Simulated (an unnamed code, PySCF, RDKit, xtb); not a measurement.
# GaBH2O: from the formula to a structure

Task: start from the formula GaBH2O, draw up candidate structures, narrow them down in stages, and characterise the one that lies lowest at 298.15 K.

Plan: many cheap relaxations first (GFN2-xTB), then density-functional screening, relaxation at PBE0-D3(BJ)/def2-SVP, vibrations and a final energy. The numbers are computed, not measured.

8 further runs of the same task are left out: 8 set aside as unsound or not needed.

## 1. Candidates

All bonding patterns within simple valence rules are listed by program: one Lewis structure each, at most two rings and one unusual centre or charged pair. O–O, O–halogen and N–halogen bonds and N–N–N chains are not drawn. That gives 14 candidates.

```tsv
label	SMILES	spin
c064	[BH]1[O][GaH]1	singlet
c120	[BH2][Ga+][O-]	singlet
c295	O=[B][GaH2]	singlet
c331	O[BH][Ga]	singlet
c332	O=[BH-][GaH+]	singlet
c447	B[O][Ga]	triplet
c490	[B][O][GaH2]	triplet
c509	[BH2-]1[O][Ga+]1	singlet
c696	O[BH][Ga]	triplet
c787	[B][GaH][OH]	triplet
c794	B[O][Ga]	singlet
c904	[B][O][GaH2]	singlet
c935	[B+]1[O][GaH2-]1	singlet
c954	[B][GaH][OH]	singlet
```

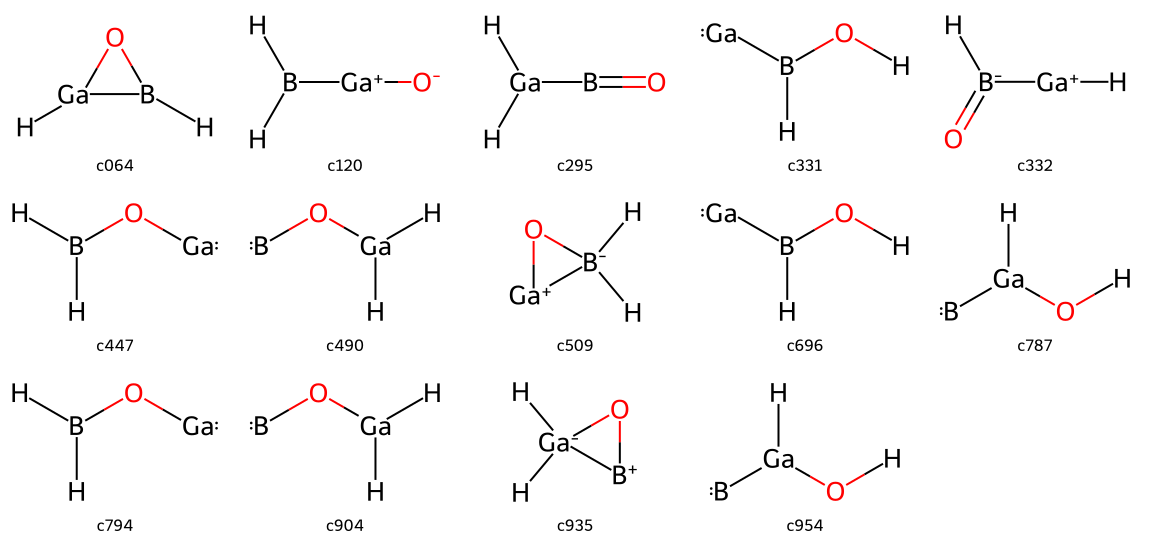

Structural formulas of the candidates.

Candidates are built by distance geometry, with a force field where one applies, in up to four conformers (letters a to d). 10 starts with atoms placed at random are added, to find patterns that the rules miss.

**Question.** With final energies at CCSD(T)/def2-TZVPP, which structure will this search put lowest in free energy, and by what margin?

| quantity | value |
| --- | --- |
| lowest structure found | B[O][Ga], singlet, C2v |
| next finalist | O=[B][GaH2], singlet, 18.4 kcal/mol higher in G |
| share at equilibrium, among the finalists | 100.0 % |
| harmonic wavenumbers, lowest and highest (PBE0-D3(BJ)/def2-SVP) | 59 and 2577 cm⁻¹ |
| rotational constants, same geometry | 7.492, 0.1211, 0.1192 cm⁻¹ |
| dipole moment (PBE0/def2-TZVPD) | 2.21 D |
| HOMO energy (PBE0/def2-TZVPD) | -7.42 eV |
| LUMO energy (PBE0/def2-TZVPD) | -1.57 eV |
| HOMO–LUMO gap (PBE0/def2-TZVPD) | 5.85 eV |
| lowest excitation (TD-B3LYP/def2-SVPD) | 4.39 eV (f = 0.000) |
| strongest of the states computed, same level | 5.98 eV (f = 0.248) |
| lowest triplet excitation, same level, Tamm-Dancoff | 3.93 eV |
| vertical ionisation energy | 9.64 eV |
| vertical electron affinity | -0.04 eV (unbound: the value depends on the basis) |
| vertical triplet less singlet | +3.77 eV |

The lowest structure found is `B[O][Ga]`. The margin of 18.4 kcal/mol over the next finalist is beyond the usual error of the last level; it says nothing of structures that weren't ranked. GFN2-xTB, HF/STO-3G, r2SCAN-D4/def2-SVP, PBE0-D3(BJ)/def2-SVP, HF/def2-TZVPP and MP2/def2-TZVPP already put its bonding pattern lowest among the structures in one piece. Lowest found is not proven lowest: the search is finite, and each finalist counts with one conformer. The lowest isomer need not be the one that is made and kept in a bottle, which depends on barriers.

One program was a development build of the unnamed code.
